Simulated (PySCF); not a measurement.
**C₂H₅F₃OSi: core binding energies at several levels of theory**

How much do the core binding energies of C₂H₅F₃OSi (`O[SiH2]CC(F)(F)F`) depend on the level of theory, and what does each level cost?

The runs use PySCF 2.14.0, with density-fitted response routines of our own; the level of theory stands in each step. All values are computed, except where a source is named. Atoms are numbered from 0 throughout.

### 1 The starting structure

12 atoms, charge 0, multiplicity 1; geometry from: GFN2-xTB. The atoms were then displaced at random by about 0.01 Å, so the start is not that level's minimum.

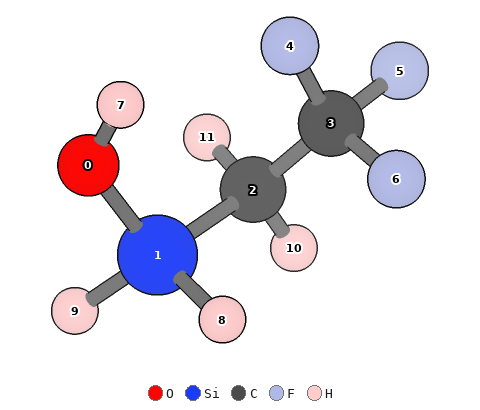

The starting geometry (oxygen red, silicon blue, carbon dark grey, fluorine light blue, hydrogen pink), atoms numbered; sticks join atoms by distance.

### 2 Relaxing the molecule at PBE0-D3(BJ)/def2-SVP

The job: settings as JSON, then the geometry in Å.

```
{"job": {"xc": "PBE0", "basis": "def2-SVP", "d3": "d3bj", "grid": 1, "shake": 0.01, "kind": "geom"}, "charge": 0, "multiplicity": 1}
O      1.732600     0.909980     1.135640
Si     1.272640     0.410110    -0.334880
C     -0.192960    -0.840080    -0.210140
C     -1.359330    -0.185550     0.358200
F     -1.174690     0.352550     1.568770
F     -2.432500    -1.026040     0.526120
F     -1.843770     0.814020    -0.404700
H      1.116470     1.267670     1.784140
H      0.834090     1.505410    -1.183940
H      2.445990    -0.320070    -0.775350
H     -0.447620    -1.245740    -1.165920
H      0.088780    -1.670520     0.457750
```

Run with:

```sh
$ OMP_NUM_THREADS=1 python probes_run.py task.json out
```

This one command runs all jobs of the session in turn.

Standard output:

```text
step   0  E = -742.51470135  max force = 0.063517
step   1  E = -742.52190698  max force = 0.027737
step   2  E = -742.52281750  max force = 0.006024
step   3  E = -742.52309320  max force = 0.001476
step   4  E = -742.52310792  max force = 0.000589
step   5  E = -742.52311139  max force = 0.000319
optimisation converged
```

Wall time 57 s (1 thread of Arm Neoverse N1, shared host); peak memory 0.5 GiB.

The steps of the relaxation:

```
step  energy from step 0 (eV)  largest force component (eV/Å)
   0                   0.0000                          3.2662
   1                  -0.1961                          1.4263
   2                  -0.2209                          0.3098
   3                  -0.2284                          0.0759
   4                  -0.2288                          0.0303
   5                  -0.2288                          0.0164
```

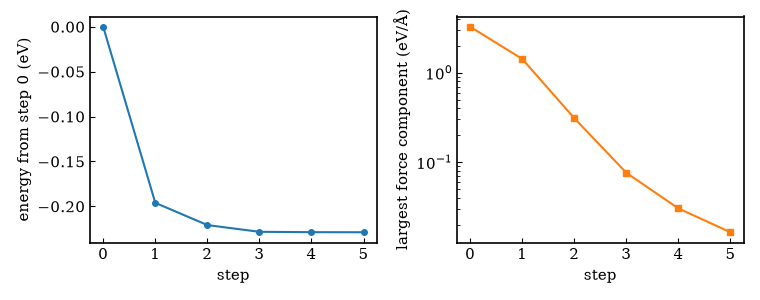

Energy and largest force along the relaxation.

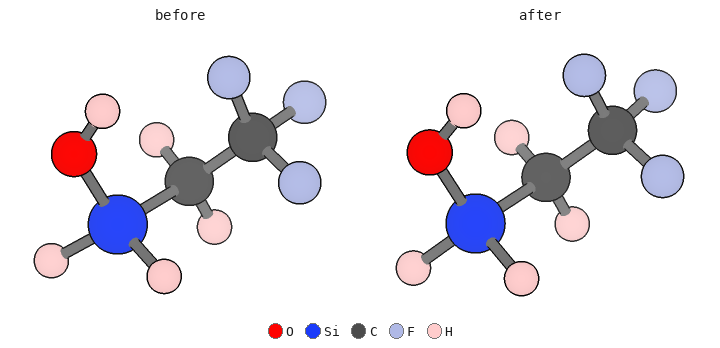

Before and after, at one scale.

Distances of close pairs at the start and the end, largest changes first:

```
  bond  before (Å)  after (Å)  change (Å)
 C2–C3       1.453      1.499      +0.046
O0–Si1       1.620      1.661      +0.041
Si1–H8       1.454      1.493      +0.039
 C3–F5       1.373      1.335      -0.039
Si1–H9       1.450      1.486      +0.036
Si1–C2       1.930      1.898      -0.032
C2–H10       1.069      1.101      +0.032
 C3–F4       1.338      1.353      +0.015
```

The next job starts from the end point, and lists it.

```
                         at the end point                value
  point group (found at 0.08 Å tolerance)                   C1
rotational constants (GHz, main isotopes)  3.955, 1.344, 1.248
                        dipole moment (D)                 1.08
```

### 3 X-ray photoelectron lines: SCAN, X2C

The job: settings as JSON, then the geometry in Å.

```
{"job": {"kind": "xps"}, "charge": 0, "multiplicity": 1}
O      2.559955     1.219055     1.045568
Si     2.066363     0.691978    -0.449878
C      0.609152    -0.509867    -0.261732
C     -0.623226     0.100423     0.334261
F     -0.341399     0.722540     1.501919
F     -1.572333    -0.799229     0.600321
F     -1.161429     1.022367    -0.470225
H      1.851387     1.497982     1.635129
H      1.650288     1.811808    -1.345100
H      3.204451    -0.050932    -1.051917
H      0.341022    -0.935282    -1.241444
H      0.924226    -1.343120     0.385263
```

Method: delta-SCF UKS SCAN, pcX-2 on the ionised atom, pcseg-1 elsewhere, spin-free X2C.

Standard output:

```text
ground state, core basis on atom 0 (O), 158 functions
  cycle   1  E = -744.01213227  |g| = 1.13e+00
  cycle   2  E = -743.45061334  |g| = 2.09e+00
  cycle   3  E = -744.22027102  |g| = 2.44e-01
  cycle   4  E = -744.23173717  |g| = 8.94e-02
  cycle   5  E = -744.23315919  |g| = 2.15e-02
  cycle   6  E = -744.23321844  |g| = 1.06e-02
  cycle   7  E = -744.23324279  |g| = 2.51e-03
  cycle   8  E = -744.23324156  |g| = 3.80e-04
  E(ground) = -744.25897461 Eh
hole in O 1s of atom 0
  cycle   1  E = -723.62166118  |g| = 2.22e+00
  cycle   2  E = -723.30832807  |g| = 2.11e+00
  cycle   3  E = -724.39857077  |g| = 3.48e-01
  cycle   4  E = -724.42713449  |g| = 9.88e-02
  cycle   5  E = -724.43075202  |g| = 4.41e-02
  cycle   6  E = -724.43149142  |g| = 1.47e-02
  cycle   7  E = -724.43155740  |g| = 5.09e-03
  cycle   8  E = -724.43156708  |g| = 1.41e-03
  cycle   9  E = -724.43156832  |g| = 5.20e-04
  cycle  10  E = -724.43156961  |g| = 1.69e-04
  E(ion) = -724.45908373 Eh   <S^2> = 0.7616   hole on atom = 1.000   binding energy = 538.782 eV
ground state, core basis on atom 1 (Si), 169 functions
  cycle   1  E = -744.30216691  |g| = 2.96e-01
  cycle   2  E = -744.30053772  |g| = 1.23e-01
  cycle   3  E = -744.29885436  |g| = 1.51e-01
  cycle   4  E = -744.30309027  |g| = 1.33e-02
  cycle   5  E = -744.30311789  |g| = 1.64e-03
  cycle   6  E = -744.30311512  |g| = 4.59e-04
  E(ground) = -744.28996426 Eh
hole in Si 1s of atom 1
  cycle   1  E = -675.34662007  |g| = 4.35e+00
  cycle   2  E = -675.56200339  |g| = 2.10e+00
  cycle   3  E = -676.07918859  |g| = 8.11e-01
  cycle   4  E = -676.33024992  |g| = 4.10e-01
  cycle   5  E = -676.38488578  |g| = 1.37e-01
  cycle   6  E = -676.39307825  |g| = 2.78e-02
  cycle   7  E = -676.39329041  |g| = 1.80e-02
  cycle   8  E = -676.39342063  |g| = 5.77e-03
  cycle   9  E = -676.39342964  |g| = 1.98e-03
  cycle  10  E = -676.39343098  |g| = 4.09e-04
  E(ion) = -676.38888727 Eh   <S^2> = 0.7522   hole on atom = 1.000   binding energy = 1847.682 eV
hole in Si 2p of atom 1
  cycle   1  E = -740.00776233  |g| = 1.24e+00
  cycle   2  E = -739.93605823  |g| = 1.07e+00
  cycle   3  E = -740.27255545  |g| = 3.37e-01
  cycle   4  E = -740.31444298  |g| = 1.40e-01
  cycle   5  E = -740.32079406  |g| = 4.21e-02
  cycle   6  E = -740.32160165  |g| = 1.07e-02
  cycle   7  E = -740.32164519  |g| = 5.28e-03
  cycle   8  E = -740.32165513  |g| = 1.96e-03
  cycle   9  E = -740.32165672  |g| = 3.76e-04
  E(ion) = -740.32006851 Eh   <S^2> = 0.7515   hole on atom = 1.003   binding energy = 108.026 eV
  2p3/2 = 107.789 eV   2p1/2 = 108.413 eV
ground state, core basis on atom 2 (C), 158 functions
  cycle   1  E = -744.20240578  |g| = 6.41e-02
  cycle   2  E = -744.20231987  |g| = 3.95e-02
  cycle   3  E = -744.20248851  |g| = 2.93e-02
  cycle   4  E = -744.20264477  |g| = 6.99e-03
  cycle   5  E = -744.20265555  |g| = 1.02e-03
  cycle   6  E = -744.20265295  |g| = 2.16e-04
  E(ground) = -744.23138939 Eh
hole in C 1s of atom 2
  cycle   1  E = -732.92941104  |g| = 1.51e+00
  cycle   2  E = -732.17739831  |g| = 1.89e+00
  cycle   3  E = -733.42218474  |g| = 4.38e-01
  cycle   4  E = -733.46287947  |g| = 3.00e-01
  cycle   5  E = -733.49273432  |g| = 5.74e-02
  cycle   6  E = -733.49364770  |g| = 2.96e-02
  cycle   7  E = -733.49394070  |g| = 8.31e-03
  cycle   8  E = -733.49396888  |g| = 3.08e-03
  cycle   9  E = -733.49397406  |g| = 1.00e-03
  cycle  10  E = -733.49397541  |g| = 4.47e-04
  E(ion) = -733.52334890 Eh   <S^2> = 0.7680   hole on atom = 1.000   binding energy = 291.381 eV
ground state, core basis on atom 3 (C), 158 functions
  cycle   1  E = -744.21329534  |g| = 6.25e-02
  cycle   2  E = -744.21316773  |g| = 3.87e-02
  cycle   3  E = -744.21327232  |g| = 3.11e-02
  cycle   4  E = -744.21343884  |g| = 3.20e-03
  cycle   5  E = -744.21343829  |g| = 5.88e-04
  cycle   6  E = -744.21343887  |g| = 1.93e-04
  E(ground) = -744.24134542 Eh
hole in C 1s of atom 3
  cycle   1  E = -732.70976886  |g| = 1.50e+00
  cycle   2  E = -721.54401512  |g| = 4.34e+00
  cycle   3  E = -732.77274698  |g| = 1.09e+00
  cycle   4  E = -733.12419302  |g| = 5.88e-01
  cycle   5  E = -733.23601940  |g| = 1.20e-01
  cycle   6  E = -733.24131231  |g| = 2.98e-02
  cycle   7  E = -733.24154241  |g| = 1.95e-02
  cycle   8  E = -733.24166719  |g| = 6.31e-03
  cycle   9  E = -733.24168676  |g| = 2.21e-03
  cycle  10  E = -733.24168786  |g| = 1.88e-03
  cycle  11  E = -733.24168978  |g| = 4.68e-04
  E(ion) = -733.27248436 Eh   <S^2> = 0.7718   hole on atom = 1.000   binding energy = 298.478 eV
ground state, core basis on atom 4 (F), 158 functions
  cycle   1  E = -744.24405668  |g| = 1.18e-01
  cycle   2  E = -744.24368857  |g| = 6.43e-02
  cycle   3  E = -744.24367160  |g| = 6.57e-02
  cycle   4  E = -744.24425489  |g| = 2.93e-03
  cycle   5  E = -744.24425752  |g| = 9.02e-04
  cycle   6  E = -744.24425673  |g| = 1.84e-04
  E(ground) = -744.27529994 Eh
hole in F 1s of atom 4
  cycle   1  E = -717.84499751  |g| = 2.58e+00
  cycle   2  E = -717.16319314  |g| = 2.40e+00
  cycle   3  E = -718.49132226  |g| = 7.58e-01
  cycle   4  E = -718.66376557  |g| = 4.43e-01
  cycle   5  E = -718.72533763  |g| = 1.13e-01
  cycle   6  E = -718.72947088  |g| = 3.69e-02
  cycle   7  E = -718.73003466  |g| = 1.03e-02
  cycle   8  E = -718.73006892  |g| = 4.92e-03
  cycle   9  E = -718.73007670  |g| = 1.47e-03
  cycle  10  E = -718.73007913  |g| = 4.67e-04
  E(ion) = -718.76757110 Eh   <S^2> = 0.7569   hole on atom = 1.000   binding energy = 694.101 eV
```

It took 58 s on 1 thread of Arm Neoverse N1, shared host; peak memory 0.56 GiB.

The holes in one table. −ε is the ground-state orbital energy:

```
       hole  stands for                  environment  ΔSCF (eV; 2p as the shell's mean)  −ε (eV)   ⟨S²⟩
  O1s on O0          O0       oxygen bonded to Si, H                             538.78    516.9  0.762
Si1s on Si1         Si1  silicon bonded to C, O, 2 H                            1847.68   1794.2  0.752
Si2p on Si1         Si1  silicon bonded to C, O, 2 H                             108.00     96.9  0.751
  C1s on C2          C2         sp3 CH2 bonded to Si                             291.38    274.4  0.768
  C1s on C3          C3                   CF3 carbon                             298.48    280.7  0.772
  F1s on F4  F4, F5, F6      fluorine of a CF3 group                             694.10    668.0  0.757
```

Each hole run stands for the others of its class of like atoms.

With the spin-orbit splitting: Si1 2p3/2 107.79, 2p1/2 108.41 eV. The table gives each 2p level as the mean over the whole 2p shell (two parts 2p3/2, one part 2p1/2), which differs a little from the single hole in the log.

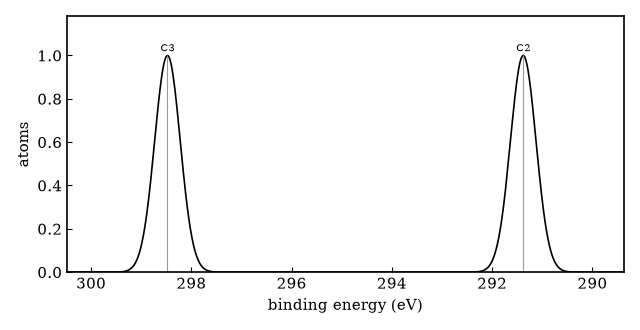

The C1s photoelectron lines, weighted by the number of atoms. Lines are broadened to a width of 0.60 eV (Gaussian).

### 4 X-ray photoelectron lines: B3LYP, X2C

Same as in step 3 but for these lines:

```diff
@@ -1,2 +1,2 @@
-{"job": {"kind": "xps"}, "charge": 0, "multiplicity": 1}
+{"job": {"kind": "xps", "xc": "B3LYP"}, "charge": 0, "multiplicity": 1}
 O      2.559955     1.219055     1.045568
```

Method: delta-SCF UKS B3LYP, pcX-2 on the ionised atom, pcseg-1 elsewhere, spin-free X2C.

Standard output:

```text
ground state, core basis on atom 0 (O), 158 functions
  cycle   1  E = -744.15522399  |g| = 1.14e+00
  cycle   2  E = -743.75324587  |g| = 1.89e+00
  cycle   3  E = -744.37482179  |g| = 1.72e-01
  cycle   4  E = -744.38004847  |g| = 7.41e-02
  cycle   5  E = -744.38099796  |g| = 1.39e-02
  cycle   6  E = -744.38102827  |g| = 5.05e-03
  cycle   7  E = -744.38103405  |g| = 6.32e-04
  cycle   8  E = -744.38103365  |g| = 1.26e-04
  E(ground) = -744.38050103 Eh
hole in O 1s of atom 0
  cycle   1  E = -723.78457810  |g| = 2.23e+00
  cycle   2  E = -723.56096925  |g| = 2.08e+00
  cycle   3  E = -724.56833382  |g| = 2.76e-01
  cycle   4  E = -724.58695551  |g| = 5.95e-02
  cycle   5  E = -724.58836156  |g| = 2.19e-02
  cycle   6  E = -724.58858433  |g| = 4.52e-03
  cycle   7  E = -724.58859042  |g| = 2.23e-03
  cycle   8  E = -724.58859199  |g| = 5.33e-04
  cycle   9  E = -724.58859084  |g| = 2.40e-04
  E(ion) = -724.58820695 Eh   <S^2> = 0.7566   hole on atom = 1.000   binding energy = 538.576 eV
ground state, core basis on atom 1 (Si), 169 functions
  cycle   1  E = -744.42407766  |g| = 1.70e-01
  cycle   2  E = -744.42388939  |g| = 6.81e-02
  cycle   3  E = -744.42387184  |g| = 6.21e-02
  cycle   4  E = -744.42454488  |g| = 1.10e-02
  cycle   5  E = -744.42456490  |g| = 8.11e-04
  cycle   6  E = -744.42456448  |g| = 1.47e-04
  E(ground) = -744.42417644 Eh
hole in Si 1s of atom 1
  cycle   1  E = -675.50686063  |g| = 4.39e+00
  cycle   2  E = -675.88600039  |g| = 1.99e+00
  cycle   3  E = -676.38084489  |g| = 6.60e-01
  cycle   4  E = -676.52540935  |g| = 3.48e-01
  cycle   5  E = -676.56762709  |g| = 9.41e-02
  cycle   6  E = -676.57159184  |g| = 1.43e-02
  cycle   7  E = -676.57166560  |g| = 7.10e-03
  cycle   8  E = -676.57168714  |g| = 1.52e-03
  cycle   9  E = -676.57168844  |g| = 3.97e-04
  E(ion) = -676.57130862 Eh   <S^2> = 0.7517   hole on atom = 1.000   binding energy = 1846.371 eV
hole in Si 2p of atom 1
  cycle   1  E = -740.13767891  |g| = 1.23e+00
  cycle   2  E = -740.16277033  |g| = 9.76e-01
  cycle   3  E = -740.42883133  |g| = 2.50e-01
  cycle   4  E = -740.45058055  |g| = 1.08e-01
  cycle   5  E = -740.45447022  |g| = 2.77e-02
  cycle   6  E = -740.45482601  |g| = 5.88e-03
  cycle   7  E = -740.45484258  |g| = 1.32e-03
  cycle   8  E = -740.45484265  |g| = 5.98e-04
  cycle   9  E = -740.45484276  |g| = 1.87e-04
  E(ion) = -740.45446982 Eh   <S^2> = 0.7518   hole on atom = 1.002   binding energy = 108.021 eV
  2p3/2 = 107.789 eV   2p1/2 = 108.409 eV
ground state, core basis on atom 2 (C), 158 functions
  cycle   1  E = -744.35122072  |g| = 4.70e-02
  cycle   2  E = -744.35115053  |g| = 3.24e-02
  cycle   3  E = -744.35128825  |g| = 2.07e-02
  cycle   4  E = -744.35136851  |g| = 3.34e-03
  cycle   5  E = -744.35136997  |g| = 6.05e-04
  cycle   6  E = -744.35136925  |g| = 1.36e-04
  E(ground) = -744.35080064 Eh
hole in C 1s of atom 2
  cycle   1  E = -733.08435294  |g| = 1.52e+00
  cycle   2  E = -732.53406955  |g| = 1.77e+00
  cycle   3  E = -733.59898280  |g| = 3.36e-01
  cycle   4  E = -733.62583681  |g| = 2.14e-01
  cycle   5  E = -733.64075812  |g| = 3.41e-02
  cycle   6  E = -733.64114603  |g| = 1.46e-02
  cycle   7  E = -733.64121691  |g| = 3.31e-03
  cycle   8  E = -733.64122176  |g| = 1.14e-03
  cycle   9  E = -733.64122244  |g| = 3.29e-04
  E(ion) = -733.64071186 Eh   <S^2> = 0.7593   hole on atom = 1.000   binding energy = 291.436 eV
ground state, core basis on atom 3 (C), 158 functions
  cycle   1  E = -744.36095167  |g| = 5.51e-02
  cycle   2  E = -744.36078979  |g| = 4.97e-02
  cycle   3  E = -744.36118990  |g| = 1.47e-02
  cycle   4  E = -744.36122135  |g| = 4.29e-03
  cycle   5  E = -744.36122445  |g| = 5.37e-04
  cycle   6  E = -744.36122542  |g| = 1.40e-04
  E(ground) = -744.36105638 Eh
hole in C 1s of atom 3
  cycle   1  E = -732.86000188  |g| = 1.51e+00
  cycle   2  E = -725.62410485  |g| = 3.76e+00
  cycle   3  E = -733.06907112  |g| = 8.84e-01
  cycle   4  E = -733.30875250  |g| = 4.76e-01
  cycle   5  E = -733.38402404  |g| = 1.04e-01
  cycle   6  E = -733.38809793  |g| = 2.26e-02
  cycle   7  E = -733.38830304  |g| = 9.62e-03
  cycle   8  E = -733.38833564  |g| = 3.26e-03
  cycle   9  E = -733.38833944  |g| = 1.06e-03
  cycle  10  E = -733.38833984  |g| = 7.76e-04
  cycle  11  E = -733.38834109  |g| = 2.32e-04
  E(ion) = -733.38818395 Eh   <S^2> = 0.7614   hole on atom = 1.000   binding energy = 298.587 eV
ground state, core basis on atom 4 (F), 158 functions
  cycle   1  E = -744.39887951  |g| = 8.53e-02
  cycle   2  E = -744.39862215  |g| = 5.75e-02
  cycle   3  E = -744.39888400  |g| = 3.78e-02
  cycle   4  E = -744.39907671  |g| = 1.50e-03
  cycle   5  E = -744.39907656  |g| = 7.40e-04
  cycle   6  E = -744.39907763  |g| = 4.29e-05
  E(ground) = -744.39889264 Eh
hole in F 1s of atom 4
  cycle   1  E = -718.01053756  |g| = 2.60e+00
  cycle   2  E = -717.94580938  |g| = 2.17e+00
  cycle   3  E = -718.84640569  |g| = 4.33e-01
  cycle   4  E = -718.86783854  |g| = 3.30e-01
  cycle   5  E = -718.90238140  |g| = 2.37e-02
  cycle   6  E = -718.90251812  |g| = 1.29e-02
  cycle   7  E = -718.90260154  |g| = 1.97e-03
  cycle   8  E = -718.90260326  |g| = 1.16e-03
  cycle   9  E = -718.90260360  |g| = 2.74e-04
  E(ion) = -718.90248741 Eh   <S^2> = 0.7548   hole on atom = 1.000   binding energy = 693.793 eV
```

Wall time 80 s (1 thread of Arm Neoverse N1, shared host); peak memory 0.65 GiB.

Binding energies by hole, beside the orbital energy of the ground state; the difference holds orbital relaxation and, for a density functional, its self-interaction error:

```
       hole  stands for                  environment  ΔSCF (eV; 2p as the shell's mean)  −ε (eV)   ⟨S²⟩
  O1s on O0          O0       oxygen bonded to Si, H                             538.58    521.1  0.757
Si1s on Si1         Si1  silicon bonded to C, O, 2 H                            1846.37   1803.7  0.752
Si2p on Si1         Si1  silicon bonded to C, O, 2 H                             108.00     99.5  0.752
  C1s on C2          C2         sp3 CH2 bonded to Si                             291.44    277.7  0.759
  C1s on C3          C3                   CF3 carbon                             298.59    284.1  0.761
  F1s on F4  F4, F5, F6      fluorine of a CF3 group                             693.79    673.4  0.755
```

Each hole run stands for the others of its class of like atoms.

With the spin-orbit splitting: Si1 2p3/2 107.79, 2p1/2 108.41 eV. The table gives each 2p level as the mean over the whole 2p shell (two parts 2p3/2, one part 2p1/2), which differs a little from the single hole in the log.

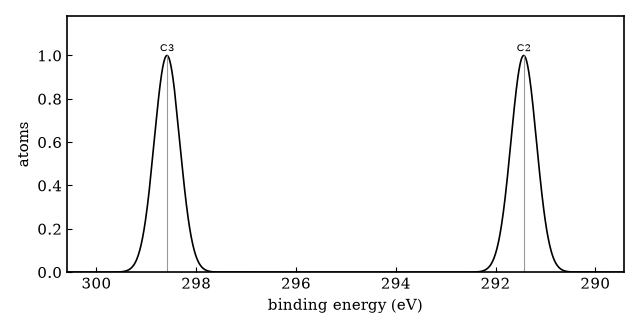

The C1s photoelectron lines, weighted by the number of atoms. Lines are broadened to a width of 0.60 eV (Gaussian).

[end of part 1 of 4]
